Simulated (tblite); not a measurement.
**Geometry relaxation of C₅H₁₀N₂O**

C₅H₁₀N₂O (DMI[e]), SMILES CN1CCN(C)C1=O, computed with GFN2-xTB geometry optimisation, gas phase (tblite 0.8.0).

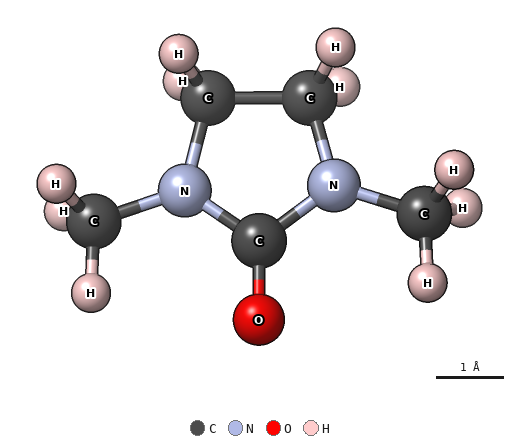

The structure as given in the input (ball-and-stick view, seen at a tilt).

### Results in brief

| quantity | value |
| --- | --- |
| outcome | converged |
| total energy | −701.0429 eV |
| hardware | 1 CPU thread, shared host |
| peak memory | 0.18 GiB |

### The input
```
{"job": {"kind": "relax", "xc": "GFN2-xTB", "basis": "xTB"}, "charge": 0, "multiplicity": 1}
C     -2.438900    -0.611700     0.461100
N     -1.113000    -0.174900     0.139500
C     -0.808200     1.096000    -0.452300
C      0.697000     1.103100    -0.638400
N      1.122800    -0.133900     0.008000
C      2.502600    -0.524100     0.089600
C      0.048600    -0.892600     0.435800
O      0.113100    -1.983500     0.982200
H     -3.032400    -0.626500    -0.457100
H     -2.892100     0.097900     1.173800
H     -2.442900    -1.609300     0.904300
H     -1.345600     1.185500    -1.409900
H     -1.150600     1.898200     0.228800
H      1.175500     1.950500    -0.142200
H      0.980800     1.081700    -1.684100
H      2.912200    -0.615200    -0.905900
H      3.057800     0.250400     0.643200
H      2.604500    -1.485500     0.611900
```

The first line tells a small driver script what to run in tblite; the rest is the geometry in Å.

Launched with:
```bash
OMP_NUM_THREADS=1 python <driver script> task.json out
```

### Log
```
step      E/eV     max force
  0    -700.92363    2.029
  1    -700.99293    0.378
  2    -701.00209    0.430
  3    -701.00896    0.217
  4    -701.01283    0.178
  5    -701.01736    0.128
  6    -701.01865    0.108
  7    -701.02011    0.084
  8    -701.02117    0.105
  9    -701.02229    0.090
 10    -701.02319    0.073
 11    -701.02409    0.067
 12    -701.02504    0.071
 13    -701.02618    0.085
 14    -701.02752    0.087
 15    -701.02900    0.083
 16    -701.03049    0.085
 17    -701.03167    0.075
 18    -701.03243    0.066
 19    -701.03293    0.060
 20    -701.03339    0.046
 21    -701.03385    0.050
 22    -701.03417    0.035
 23    -701.03436    0.034
 24    -701.03453    0.033
 25    -701.03476    0.044
 26    -701.03508    0.060
 27    -701.03550    0.059
 28    -701.03605    0.061
 29    -701.03683    0.071
 30    -701.03787    0.089
 31    -701.03906    0.094
 32    -701.04004    0.069
 33    -701.04059    0.044
 34    -701.04084    0.036
 35    -701.04095    0.023
 36    -701.04100    0.017
 37    -701.04103    0.015
 38    -701.04106    0.013
 39    -701.04109    0.016
 40    -701.04113    0.013
 41    -701.04117    0.016
 42    -701.04120    0.021
 43    -701.04125    0.025
 44    -701.04133    0.026
 45    -701.04145    0.037
 46    -701.04161    0.040
 47    -701.04180    0.033
 48    -701.04197    0.034
 49    -701.04209    0.030
 50    -701.04219    0.024
 51    -701.04228    0.022
 52    -701.04235    0.023
 53    -701.04241    0.021
 54    -701.04248    0.030
 55    -701.04258    0.033
 56    -701.04268    0.023
 57    -701.04276    0.018
 58    -701.04280    0.015
 59    -701.04284    0.014
 60    -701.04288    0.012
 61    -701.04291    0.012
 62    -701.04292    0.013
 63    -701.04293    0.011
 64    -701.04295    0.009
```

### Trajectory as extended XYZ (Å, eV, eV/Å), 12 of the 65 frames kept, from step=0 to step=64
```
18
Properties=species:S:1:pos:R:3:forces:R:3 step=0 energy=-700.92363
C    -2.4389   -0.6117    0.4611   -0.1510   0.4500   0.0160
N    -1.1130   -0.1749    0.1395    1.5150  -1.2760   0.4390
C    -0.8082    1.0960   -0.4523   -0.9270   0.2660   0.0490
C     0.6970    1.1031   -0.6384    0.5030  -0.6350   0.5980
N     1.1228   -0.1339    0.0080   -0.9420  -0.3070   0.2190
C     2.5026   -0.5241    0.0896   -0.1420   0.1960   0.4670
C     0.0486   -0.8926    0.4358   -0.1530  -0.0260   0.1000
O     0.1131   -1.9835    0.9822   -0.1350   0.9160  -0.4850
H    -3.0324   -0.6265   -0.4571   -0.1640  -0.0330   0.0370
H    -2.8921    0.0979    1.1738   -0.0350  -0.1910  -0.1290
H    -2.4429   -1.6093    0.9043    0.3320   0.1800  -0.0960
H    -1.3456    1.1855   -1.4099    0.0530   0.1680   0.1070
H    -1.1506    1.8982    0.2288    0.0650  -0.0080  -0.2560
H     1.1755    1.9505   -0.1422    0.0440   0.1360  -0.0680
H     0.9808    1.0817   -1.6841    0.1370   0.1060  -0.3790
H     2.9122   -0.6152   -0.9059    0.2760  -0.0610  -0.3730
H     3.0578    0.2504    0.6432    0.0010  -0.2220  -0.1040
H     2.6045   -1.4855    0.6119   -0.2780   0.3400  -0.1410
18
Properties=species:S:1:pos:R:3:forces:R:3 step=6 energy=-701.01865
C    -2.4300   -0.5988    0.4558    0.0440  -0.0250   0.0190
N    -1.0891   -0.1996    0.1438   -0.0390   0.0250  -0.0250
C    -0.8215    1.0870   -0.4460   -0.0070   0.0540  -0.0200
C     0.7020    1.0849   -0.6248    0.0100   0.0080   0.0110
N     1.1074   -0.1386    0.0193    0.0160   0.0050   0.0040
C     2.4894   -0.5125    0.0879   -0.0460  -0.0130   0.0420
C     0.0493   -0.8975    0.4437    0.0120   0.0000  -0.0260
O     0.1093   -1.9820    0.9790    0.0030   0.0530  -0.0190
H    -3.0402   -0.6250   -0.4511   -0.0050  -0.0090  -0.0290
H    -2.8923    0.0926    1.1670    0.0190   0.0290   0.0230
H    -2.4012   -1.5919    0.8956    0.0830  -0.0540   0.0170
H    -1.3492    1.1956   -1.3993   -0.0300  -0.0230  -0.0470
H    -1.1556    1.8979    0.2142   -0.0110   0.0000   0.0470
H     1.1785    1.9486   -0.1491    0.0130   0.0320   0.0380
H     0.9904    1.0852   -1.6835    0.0180  -0.0370  -0.0370
H     2.9216   -0.6157   -0.9119   -0.0200  -0.0010  -0.0340
H     3.0591    0.2396    0.6404    0.0180   0.0270   0.0100
H     2.5633   -1.4636    0.6075   -0.0780  -0.0700   0.0260
18
Properties=species:S:1:pos:R:3:forces:R:3 step=12 energy=-701.02504
C    -2.4197   -0.6044    0.4575    0.0180  -0.0040   0.0020
N    -1.0889   -0.1938    0.1302    0.0070   0.0050  -0.0340
C    -0.8246    1.0950   -0.4523    0.0400   0.0530  -0.0260
C     0.7035    1.0931   -0.6264   -0.0310   0.0290  -0.0050
N     1.1058   -0.1265    0.0237   -0.0150   0.0270   0.0280
C     2.4804   -0.5180    0.0942   -0.0290   0.0100   0.0030
C     0.0481   -0.8866    0.4357    0.0080  -0.0400   0.0350
O     0.1075   -1.9703    0.9725   -0.0010  -0.0190   0.0010
H    -3.0371   -0.6353   -0.4444   -0.0310  -0.0460  -0.0060
H    -2.8784    0.0883    1.1704   -0.0020  -0.0230   0.0400
H    -2.3587   -1.5975    0.8967   -0.0110  -0.0130   0.0160
H    -1.3556    1.1967   -1.4069    0.0280   0.0500   0.0220
H    -1.1608    1.8976    0.2203    0.0050  -0.0050  -0.0540
H     1.1807    1.9553   -0.1447   -0.0240   0.0160  -0.0540
H     0.9981    1.0767   -1.6849   -0.0070   0.0510   0.0100
H     2.9080   -0.6208   -0.9075    0.0150  -0.0500  -0.0310
H     3.0595    0.2309    0.6424    0.0170  -0.0400   0.0450
H     2.5236   -1.4740    0.6116    0.0150  -0.0010   0.0060
18
Properties=species:S:1:pos:R:3:forces:R:3 step=17 energy=-701.03167
C    -2.4043   -0.6168    0.4604   -0.0570  -0.0210   0.0050
N    -1.0894   -0.1889    0.0961   -0.0250  -0.0320  -0.0020
C    -0.8238    1.1115   -0.4666   -0.0430  -0.0530   0.0190
C     0.7031    1.1124   -0.6307    0.0300  -0.0160   0.0150
N     1.1033   -0.0967    0.0445    0.0370  -0.0060   0.0130
C     2.4652   -0.5280    0.1026    0.0710  -0.0250   0.0050
C     0.0460   -0.8702    0.4294   -0.0050   0.0290  -0.0430
O     0.1035   -1.9565    0.9616    0.0060   0.0140   0.0050
H    -3.0427   -0.6756   -0.4260   -0.0410   0.0170   0.0400
H    -2.8558    0.0635    1.1906   -0.0200   0.0020  -0.0330
H    -2.3112   -1.6067    0.9045    0.0070  -0.0010  -0.0030
H    -1.3509    1.2275   -1.4193    0.0120   0.0260  -0.0390
H    -1.1655    1.9048    0.2105   -0.0010   0.0230   0.0240
H     1.1738    1.9832   -0.1622   -0.0050   0.0390  -0.0010
H     1.0043    1.0895   -1.6869   -0.0040  -0.0190   0.0000
H     2.8875   -0.6521   -0.9010    0.0050   0.0320   0.0290
H     3.0667    0.1926    0.6634    0.0490  -0.0040  -0.0350
H     2.4817   -1.4872    0.6175   -0.0180  -0.0070   0.0030
18
Properties=species:S:1:pos:R:3:forces:R:3 step=23 energy=-701.03436
C    -2.4053   -0.6239    0.4615    0.0000   0.0100  -0.0070
N    -1.0938   -0.1925    0.0790   -0.0010  -0.0090  -0.0230
C    -0.8262    1.1131   -0.4704    0.0050   0.0060  -0.0050
C     0.7037    1.1179   -0.6289    0.0130  -0.0050   0.0010
N     1.1074   -0.0846    0.0562   -0.0030   0.0070   0.0330
C     2.4672   -0.5328    0.1079   -0.0030   0.0130  -0.0070
C     0.0461   -0.8631    0.4234   -0.0060  -0.0070   0.0130
O     0.1042   -1.9484    0.9578    0.0060  -0.0130   0.0030
H    -3.0600   -0.6863   -0.4116   -0.0020  -0.0050  -0.0110
H    -2.8552    0.0570    1.1914    0.0190   0.0140   0.0110
H    -2.2982   -1.6117    0.9074   -0.0120   0.0080  -0.0030
H    -1.3429    1.2437   -1.4274   -0.0070  -0.0020  -0.0100
H    -1.1668    1.9051    0.2104   -0.0110  -0.0150   0.0260
H     1.1671    1.9983   -0.1703    0.0000   0.0070   0.0090
H     1.0047    1.0873   -1.6847    0.0050  -0.0190  -0.0140
H     2.8860   -0.6564   -0.8961   -0.0110  -0.0050  -0.0170
H     3.0857    0.1776    0.6626    0.0000   0.0020   0.0090
H     2.4676   -1.4939    0.6203    0.0070   0.0150  -0.0080
18
Properties=species:S:1:pos:R:3:forces:R:3 step=29 energy=-701.03683
C    -2.4069   -0.6208    0.4548    0.0480  -0.0230   0.0000
N    -1.0954   -0.2099    0.0436    0.0150  -0.0050  -0.0090
C    -0.8270    1.1093   -0.4743    0.0220   0.0030  -0.0040
C     0.7054    1.1190   -0.6243   -0.0420   0.0000   0.0210
N     1.1098   -0.0651    0.0930   -0.0170  -0.0070  -0.0120
C     2.4681   -0.5263    0.1089   -0.0440  -0.0050   0.0330
C     0.0465   -0.8615    0.4247    0.0150  -0.0250  -0.0080
O     0.1067   -1.9477    0.9570   -0.0080   0.0090   0.0040
H    -3.0771   -0.6893   -0.4055    0.0060   0.0400  -0.0070
H    -2.8358    0.0682    1.1910    0.0270   0.0180  -0.0310
H    -2.3033   -1.6053    0.9056   -0.0010  -0.0390   0.0250
H    -1.3381    1.2556   -1.4331    0.0050   0.0310   0.0500
H    -1.1745    1.8810    0.2294    0.0190  -0.0240  -0.0550
H     1.1611    2.0090   -0.1750   -0.0080  -0.0060  -0.0700
H     1.0106    1.0603   -1.6802   -0.0020   0.0250   0.0640
H     2.8692   -0.6530   -0.9026   -0.0470   0.0300  -0.0070
H     3.1038    0.1713    0.6595   -0.0030   0.0230  -0.0160
H     2.4681   -1.4886    0.6159    0.0160  -0.0450   0.0210
18
Properties=species:S:1:pos:R:3:forces:R:3 step=35 energy=-701.04095
C    -2.4004   -0.6221    0.4456   -0.0110  -0.0010  -0.0020
N    -1.0924   -0.2351    0.0014    0.0000  -0.0060   0.0070
C    -0.8257    1.1000   -0.4773   -0.0110  -0.0110   0.0090
C     0.7037    1.1165   -0.6144    0.0020   0.0000  -0.0110
N     1.1079   -0.0481    0.1358    0.0030   0.0030   0.0010
C     2.4623   -0.5205    0.1161    0.0110  -0.0050  -0.0010
C     0.0475   -0.8659    0.4257    0.0010   0.0030  -0.0010
O     0.1079   -1.9504    0.9600   -0.0060  -0.0050   0.0020
H    -3.0876   -0.6782   -0.4018    0.0010   0.0000   0.0030
H    -2.7987    0.0879    1.1795    0.0080  -0.0060  -0.0020
H    -2.3113   -1.6041    0.9075    0.0070   0.0050  -0.0130
H    -1.3355    1.2760   -1.4298    0.0090   0.0060  -0.0040
H    -1.1795    1.8494    0.2447    0.0150   0.0130   0.0120
H     1.1539    2.0217   -0.1950   -0.0060   0.0020   0.0050
H     1.0181    1.0323   -1.6641   -0.0040  -0.0080  -0.0170
H     2.8299   -0.6377   -0.9099   -0.0090   0.0040   0.0080
H     3.1160    0.1731    0.6501   -0.0080   0.0020  -0.0060
H     2.4749   -1.4885    0.6143    0.0000   0.0060   0.0080
18
Properties=species:S:1:pos:R:3:forces:R:3 step=41 energy=-701.04117
C    -2.4005   -0.6225    0.4443   -0.0020  -0.0020   0.0010
N    -1.0924   -0.2359    0.0004   -0.0030   0.0030  -0.0050
C    -0.8253    1.0997   -0.4760    0.0010   0.0040  -0.0020
C     0.7032    1.1151   -0.6159    0.0110  -0.0040   0.0040
N     1.1076   -0.0473    0.1379   -0.0010  -0.0070   0.0000
C     2.4618   -0.5200    0.1171    0.0030   0.0020   0.0000
C     0.0474   -0.8662    0.4260   -0.0080   0.0030  -0.0010
O     0.1067   -1.9508    0.9601    0.0020   0.0000   0.0000
H    -3.0889   -0.6773   -0.4021    0.0050   0.0050   0.0030
H    -2.7958    0.0870    1.1800   -0.0050  -0.0090   0.0010
H    -2.3100   -1.6053    0.9037   -0.0020  -0.0030  -0.0040
H    -1.3333    1.2789   -1.4284   -0.0150   0.0050  -0.0020
H    -1.1739    1.8499    0.2479   -0.0020   0.0000   0.0070
H     1.1514    2.0213   -0.1969    0.0130   0.0050  -0.0080
H     1.0161    1.0287   -1.6663   -0.0010  -0.0070   0.0020
H     2.8262   -0.6372   -0.9097    0.0030  -0.0070   0.0070
H     3.1154    0.1752    0.6486    0.0000   0.0030  -0.0030
H     2.4757   -1.4869    0.6177    0.0000   0.0090  -0.0010
18
Properties=species:S:1:pos:R:3:forces:R:3 step=47 energy=-701.04180
C    -2.4015   -0.6253    0.4397    0.0090  -0.0020  -0.0080
N    -1.0946   -0.2352   -0.0057    0.0080   0.0010   0.0110
C    -0.8234    1.1038   -0.4714    0.0030   0.0090   0.0130
C     0.7044    1.1095   -0.6207   -0.0190   0.0090  -0.0200
N     1.1057   -0.0474    0.1422    0.0010   0.0200   0.0030
C     2.4616   -0.5149    0.1218   -0.0150  -0.0050   0.0070
C     0.0436   -0.8659    0.4252    0.0170  -0.0050   0.0090
O     0.1005   -1.9502    0.9603   -0.0010   0.0010  -0.0050
H    -3.0919   -0.6668   -0.4047   -0.0170   0.0030  -0.0160
H    -2.7952    0.0715    1.1879    0.0060   0.0040   0.0050
H    -2.3091   -1.6152    0.8829   -0.0040  -0.0060   0.0020
H    -1.3410    1.2968   -1.4169    0.0130   0.0040   0.0280
H    -1.1541    1.8497    0.2658   -0.0320  -0.0070  -0.0050
H     1.1610    2.0188   -0.2168    0.0020  -0.0180  -0.0110
H     1.0087    1.0060   -1.6717    0.0070   0.0080  -0.0200
H     2.8210   -0.6466   -0.9045    0.0140   0.0010  -0.0100
H     3.1132    0.1919    0.6402    0.0040  -0.0020  -0.0050
H     2.4824   -1.4741    0.6346    0.0040  -0.0170   0.0220
18
Properties=species:S:1:pos:R:3:forces:R:3 step=52 energy=-701.04235
C    -2.4024   -0.6278    0.4347   -0.0030   0.0030   0.0020
N    -1.0950   -0.2336   -0.0063    0.0030  -0.0050   0.0010
C    -0.8219    1.1079   -0.4645   -0.0100  -0.0070   0.0020
C     0.7040    1.1056   -0.6278    0.0000   0.0040   0.0060
N     1.1051   -0.0455    0.1448    0.0030  -0.0050  -0.0110
C     2.4613   -0.5130    0.1260    0.0110   0.0000   0.0000
C     0.0428   -0.8651    0.4256    0.0020   0.0020  -0.0030
O     0.0975   -1.9498    0.9596    0.0120  -0.0030   0.0010
H    -3.0959   -0.6574   -0.4089    0.0140   0.0050   0.0050
H    -2.7937    0.0593    1.1938    0.0050   0.0020  -0.0070
H    -2.3107   -1.6234    0.8663   -0.0040   0.0060  -0.0110
H    -1.3455    1.3111   -1.4031   -0.0040  -0.0030  -0.0100
H    -1.1476    1.8494    0.2794    0.0010  -0.0020   0.0090
H     1.1699    2.0141   -0.2352    0.0010   0.0120  -0.0030
H     1.0026    0.9919   -1.6805   -0.0220  -0.0010   0.0050
H     2.8207   -0.6546   -0.9000   -0.0070  -0.0100   0.0100
H     3.1122    0.2031    0.6325    0.0050  -0.0070   0.0040
H     2.4880   -1.4658    0.6519   -0.0090   0.0080   0.0000
18
Properties=species:S:1:pos:R:3:forces:R:3 step=58 energy=-701.04280
C    -2.4010   -0.6290    0.4300   -0.0020  -0.0040   0.0000
N    -1.0934   -0.2344   -0.0090   -0.0020  -0.0020  -0.0050
C    -0.8226    1.1108   -0.4575    0.0060  -0.0030  -0.0010
C     0.7017    1.1047   -0.6326    0.0060  -0.0060  -0.0010
N     1.1058   -0.0422    0.1450    0.0030   0.0060   0.0130
C     2.4618   -0.5109    0.1312   -0.0010  -0.0030  -0.0020
C     0.0449   -0.8641    0.4248   -0.0020   0.0040  -0.0030
O     0.1016   -1.9491    0.9583    0.0050   0.0050  -0.0020
H    -3.0951   -0.6459   -0.4128    0.0020   0.0110  -0.0060
H    -2.7880    0.0505    1.1977   -0.0020  -0.0020   0.0000
H    -2.3127   -1.6306    0.8468   -0.0040  -0.0030   0.0100
H    -1.3504    1.3231   -1.3920   -0.0090  -0.0050   0.0070
H    -1.1424    1.8457    0.2958    0.0080  -0.0010  -0.0010
H     1.1762    2.0153   -0.2550   -0.0120   0.0010   0.0030
H     0.9852    0.9786   -1.6877    0.0020   0.0060  -0.0070
H     2.8180   -0.6691   -0.8930    0.0100  -0.0050   0.0010
H     3.1158    0.2091    0.6279   -0.0050   0.0020  -0.0040
H     2.4858   -1.4562    0.6704   -0.0060  -0.0010  -0.0010
18
Properties=species:S:1:pos:R:3:forces:R:3 step=64 energy=-701.04295
C    -2.4012   -0.6296    0.4282    0.0040   0.0020   0.0000
N    -1.0928   -0.2354   -0.0092    0.0020   0.0000   0.0030
C    -0.8224    1.1105   -0.4553    0.0010   0.0020  -0.0010
C     0.7014    1.1038   -0.6350   -0.0050   0.0040  -0.0030
N     1.1067   -0.0407    0.1457   -0.0020   0.0010  -0.0060
C     2.4623   -0.5106    0.1324   -0.0070   0.0020   0.0020
C     0.0460   -0.8637    0.4247    0.0050  -0.0050   0.0020
O     0.1043   -1.9486    0.9578    0.0010  -0.0020   0.0020
H    -3.0936   -0.6387   -0.4159   -0.0060  -0.0020  -0.0030
H    -2.7872    0.0473    1.1986   -0.0010   0.0040   0.0040
H    -2.3162   -1.6328    0.8420   -0.0020  -0.0030  -0.0020
H    -1.3550    1.3247   -1.3865   -0.0020   0.0010   0.0020
H    -1.1375    1.8442    0.3012    0.0010  -0.0020   0.0000
H     1.1752    2.0157   -0.2603   -0.0030   0.0020   0.0000
H     0.9810    0.9759   -1.6910    0.0090   0.0000   0.0000
H     2.8198   -0.6748   -0.8903    0.0000  -0.0010  -0.0050
H     3.1157    0.2123    0.6251    0.0050   0.0000   0.0020
H     2.4848   -1.4531    0.6763    0.0010  -0.0020   0.0040
```

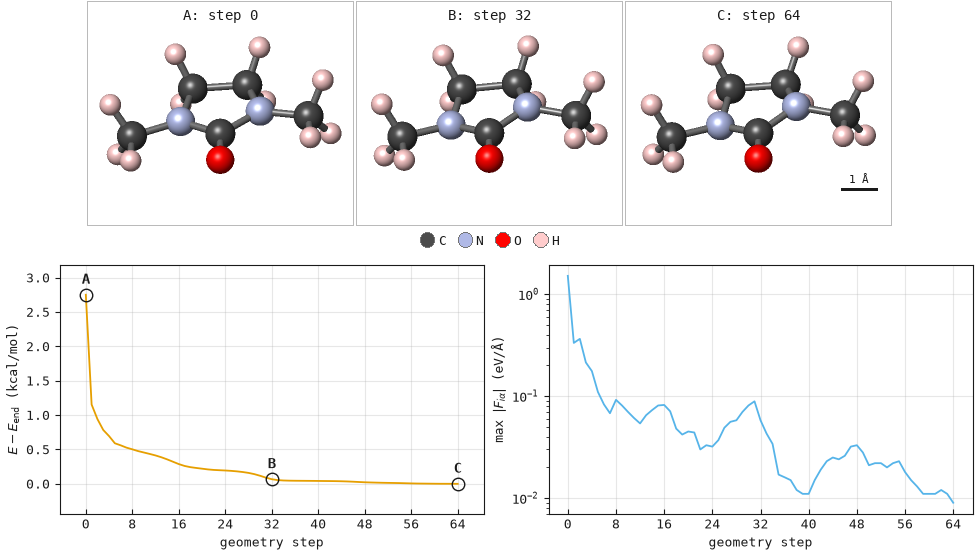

Frames of the relaxation (ball-and-stick view, seen at a tilt) above the curves, on which the letters mark them (steps are counted from 0).

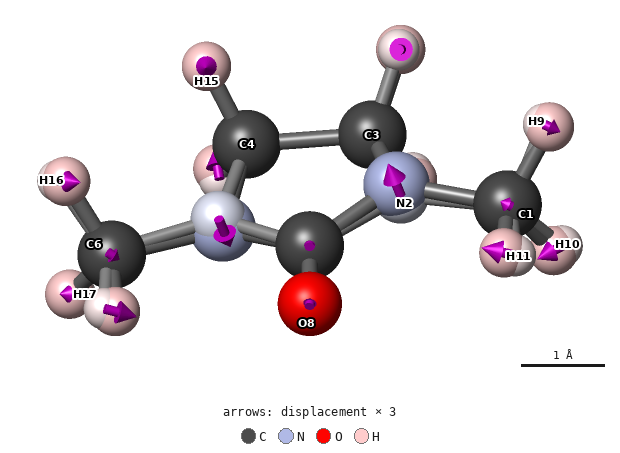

Start (faint) and end (solid) with the displacements as pink arrows, magnified 3 times (ball-and-stick view, seen at a tilt). The two geometries are laid on each other by the best rigid fit. The largest move after the best rigid fit is that of N5, 0.17 Å. Largest moves by element: N 0.17 Å, H 0.14 Å, C 0.06 Å, O 0.04 Å. Distances before and after: N2–C7 1.397 → 1.371 Å, C3–C4 1.517 → 1.534 Å, C4–H15 1.084 → 1.100 Å, C4–N5 1.459 → 1.443 Å. Among the angles that change: N2–C1–H11 111.9° → 107.3°, N5–C6–H18 110.7° → 107.4°, C6–N5–C7 125.4° → 122.4°. After 64 geometry steps the energy has fallen by 2.75 kcal/mol. Largest force component: 1.5 eV/Å at the start, 0.009 eV/Å at the end. (Atoms are counted from 1 in the order of the input.)

Time and hardware: the GFN2-xTB geometry optimisation behind this (18 atoms in its input) needed 0.26 s on one thread of Arm Neoverse V2. The machine was shared, so the time is rough.
